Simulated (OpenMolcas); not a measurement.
## Cm⁴⁺ complex: multiconfigurational calculation (part 2 of 2)

The same run, continued: Cm⁴⁺ with 2 ligands (I; linear, 2.72 Å), with no charges around it. Method: state-averaged CASSCF, active space 6 electrons in the shell 5f, basis ANO-RCC-VDZP on the metal and ANO-RCC-VDZP on the ligands, DKH2 scalar Hamiltonian, spin-orbit coupling by RASSI with atomic mean-field integrals (OpenMolcas).

**Output (extracts), continued**
```
--- RASSI ---
SPIN-FREE ENERGIES:
  (Shifted by EMIN (a.u.) =     -45412.1914275750)

 SF State       Relative EMIN(au)   Rel lowest level(eV)    D:o, cm**(-1)      Abs_M

     1             0.0000000000        0.0000000000              0.0000         0.0
     2             0.0190327876        0.5179085339           4177.2140         1.0
     3             0.0190327876        0.5179085339           4177.2140         1.0
     4             0.0352846812        0.9601450895           7744.0924         2.0
     5             0.0352846812        0.9601450895           7744.0924         2.0
     6             0.0436166021        1.1868682077           9572.7377         3.0
     7             0.0436166021        1.1868682077           9572.7377         3.0
     8             0.1042494507        2.8367720703          22880.1098         1.0
     9             0.1042494507        2.8367720703          22880.1098         1.0
    10             0.1064729180        2.8972756968          23368.1044         0.0
    11             0.1099785483        2.9926687572          24137.5014         5.0
    12             0.1099785483        2.9926687572          24137.5014         5.0
    13             0.1106980370        3.0122470402          24295.4109         4.0
    14             0.1106980370        3.0122470402          24295.4109         4.0
    15             0.1132368793        3.0813324592          24852.6223         6.0
    16             0.1132368793        3.0813324592          24852.6223         6.0
    17             0.1138071787        3.0968510964          24977.7886         2.0
    18             0.1138071787        3.0968510964          24977.7886         2.0
    19             0.1145959502        3.1183146628          25150.9039         3.0
    20             0.1145959502        3.1183146628          25150.9039         3.0
    21             0.1163913462        3.1671698764          25544.9478         2.0
    22             0.1163913462        3.1671698764          25544.9478         2.0
    23             0.1172391723        3.1902403995          25731.0241         1.0
    24             0.1172391723        3.1902403995          25731.0241         1.0
    25             0.1199785201        3.2647818527          26332.2415         7.0
    26             0.1199785201        3.2647818527          26332.2415         7.0
    27             0.1215901119        3.3086354986          26685.9450         0.0
    28             0.1245240241        3.3884713160          27329.8643         2.0
    29             0.1245240241        3.3884713160          27329.8643         2.0
    30             0.1253779689        3.4117083391          27517.2835         0.0
    31             0.1267502925        3.4490511647          27818.4737         1.0
    32             0.1267502925        3.4490511647          27818.4737         1.0
    33             0.1280744289        3.4850827535          28109.0881         8.0
    34             0.1280744289        3.4850827535          28109.0881         8.0
    35             0.1291915429        3.5154809732          28354.2663         3.0
    36             0.1291915429        3.5154809732          28354.2663         3.0
    37             0.1292899325        3.5181582915          28375.8603         0.0
    38             0.1312866637        3.5724921157          28814.0921         4.0
    39             0.1312866637        3.5724921157          28814.0921         4.0
    40             0.1316900696        3.5834693489          28902.6295         1.0
Eigenvalues of complex Hamiltonian:
   -----------------------------------
  (Shifted by EMIN (a.u.) =     -45412.1914275750)

 SO State       Relative EMIN(au)   Rel lowest level(eV)    D:o, cm**(-1)      Omega

     1            -0.0491780878        0.0000000000              0.0000         0.0
     2            -0.0422535366        0.1884266377           1519.7633         1.0
     3            -0.0422535366        0.1884266373           1519.7633         1.0
     4            -0.0312866008        0.4868521632           3926.7275         2.0
     5            -0.0312866008        0.4868521632           3926.7275         2.0
     6            -0.0227007140        0.7204860449           5811.1119         0.0
     7            -0.0210528501        0.7653267065           6172.7762         3.0
     8            -0.0210528501        0.7653267065           6172.7762         3.0
     9            -0.0130409432        0.9833417995           7931.1865         0.0
    10            -0.0129930761        0.9846443291           7941.6921         1.0
    11            -0.0129930761        0.9846443295           7941.6921         1.0
    12            -0.0050019585        1.2020937186           9695.5397         2.0
    13            -0.0050019585        1.2020937187           9695.5397         2.0
    14            -0.0044943464        1.2159065460           9806.9477         1.0
    15            -0.0044943464        1.2159065459           9806.9477         1.0
    16             0.0006873444        1.3569075372          10944.1974         2.0
    17             0.0006873444        1.3569075371          10944.1974         2.0
    18             0.0011307158        1.3689722878          11041.5061         3.0
    19             0.0011307158        1.3689722878          11041.5061         3.0
    20             0.0014277519        1.3770550505          11106.6980         0.0
    21             0.0038818041        1.4438332144          11645.3002         4.0
    22             0.0038818041        1.4438332144          11645.3002         4.0
    23             0.0046043699        1.4634952305          11803.8851         0.0
    24             0.0096348093        1.6003804608          12907.9389         1.0
    25             0.0096348093        1.6003804609          12907.9389         1.0
    26             0.0117301111        1.6573965251          13367.8045         1.0
    27             0.0117301110        1.6573965244          13367.8045         1.0
    28             0.0152544869        1.7532996780          14141.3156         2.0
    29             0.0152544869        1.7532996777          14141.3156         2.0
    30             0.0193082658        1.8636086213          15031.0172         0.0
    31             0.0195870647        1.8711951256          15092.2065         3.0
    32             0.0195870647        1.8711951257          15092.2065         3.0
    33             0.0199689288        1.8815861769          15176.0160         0.0
    34             0.0232494568        1.9708538902          15896.0086         4.0
    35             0.0232494568        1.9708538902          15896.0086         4.0
    36             0.0252806144        2.0261245062          16341.7962         1.0
    37             0.0252806144        2.0261245062          16341.7962         1.0
    38             0.0271593388        2.0772472013          16754.1286         5.0
    39             0.0271593388        2.0772472013          16754.1286         5.0
    40             0.0295794386        2.1431014714          17285.2791         2.0
    41             0.0295794386        2.1431014713          17285.2791         2.0
Weights of the five most important spin-orbit-free states for each spin-orbit state.

 SO State  Total energy (au)           Spin-free states, spin, and weights
 -------------------------------------------------------------------------------------------------------
    1        -0.049178       1 3.0  0.3117    3 3.0  0.1126    2 3.0  0.1126   10 2.0  0.0982    8 2.0  0.0679
    2        -0.042254       1 3.0  0.4129    2 3.0  0.1937   10 2.0  0.0929    8 2.0  0.0859    3 3.0  0.0650
    3        -0.042254       1 3.0  0.4129    3 3.0  0.1937   10 2.0  0.0929    9 2.0  0.0859    2 3.0  0.0650
    4        -0.031287       1 3.0  0.5730    3 3.0  0.1225    2 3.0  0.1225   10 2.0  0.0554    9 2.0  0.0303
    5        -0.031287       1 3.0  0.5730    3 3.0  0.1225    2 3.0  0.1225   10 2.0  0.0554    9 2.0  0.0303
    6        -0.022701       5 3.0  0.1241    4 3.0  0.1241    2 3.0  0.1036    3 3.0  0.1036    7 3.0  0.1020
    7        -0.021053       1 3.0  0.7515    3 3.0  0.0559    2 3.0  0.0559    9 2.0  0.0269    8 2.0  0.0269
    8        -0.021053       1 3.0  0.7515    3 3.0  0.0559    2 3.0  0.0559    9 2.0  0.0269    8 2.0  0.0269
    9        -0.013041       1 3.0  0.3038    7 3.0  0.1456    6 3.0  0.1456   18 2.0  0.0835   17 2.0  0.0835
   10        -0.012993       2 3.0  0.3197    4 3.0  0.1527    5 3.0  0.1527    3 3.0  0.1252    8 2.0  0.0441
   11        -0.012993       3 3.0  0.3197    5 3.0  0.1527    4 3.0  0.1527    2 3.0  0.1252    9 2.0  0.0441
   12        -0.005002       3 3.0  0.3283    2 3.0  0.3283    5 3.0  0.1481    7 3.0  0.0205    6 3.0  0.0205
```

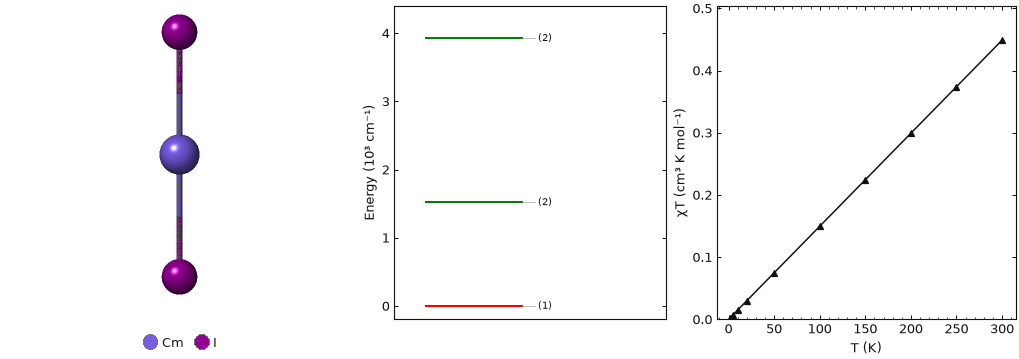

Figure 1. Cm⁴⁺ (5f⁶) with 2 ligands, I⁻, at 2.72 Å (arrangement: linear, D∞h), and its levels and susceptibility. Labels give the representation in O, Td, D4 or D3 as the site allows (double group for half-integer spin) where it could be assigned and, in brackets, the degeneracy; spin-free states, where drawn, share the zero of the spin-orbit levels. Powder susceptibility by Van Vleck's formula. The ground level is non-degenerate, 63 % from states of spin multiplicity 7 (of the 140 states of multiplicity 5, 85 enter the spin-orbit step). The next level lies at 1,520 cm⁻¹. χT is close to 0 cm³ K mol⁻¹ at 2 K and 0.449 at 300 K, an effective moment of 1.89 μB. The active orbitals hold 87 to 100 % metal character (Löwdin), and the Mulliken charge of the metal is +1.50.

Outcome of the run: converged.

The OpenMolcas run behind this (3 atoms in its input) took 2.6 min of wall time on one thread of Arm Neoverse V1. The command was `OMP_NUM_THREADS=1 MOLCAS_MEM=2457 MOLCAS_PROJECT=a pymolcas a.inp > a.log`. The host was shared with other jobs.
